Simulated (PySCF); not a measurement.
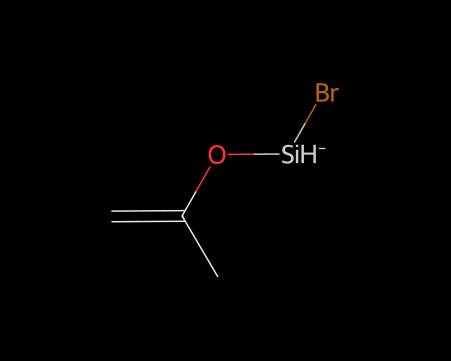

Figure made from data computed with PySCF.

Skeletal drawing of a molecule. The species has charge −1 and is a spin singlet.

Give its SMILES.

Answer. C=C(C)O[SiH-]Br

What is the molecular formula?

Answer. C3H6BrOSi, charge -1.

An optimisation with GFN2-xTB gave a structure of which point group?

Answer. C1. Other conformers may differ.

The TDDFT PBE0/def2-SVPD run behind this (12 atoms in its input) took 57 s on one thread of Arm Neoverse N1, with a peak memory of 0.75 GiB. The host was shared, so the time is rough.
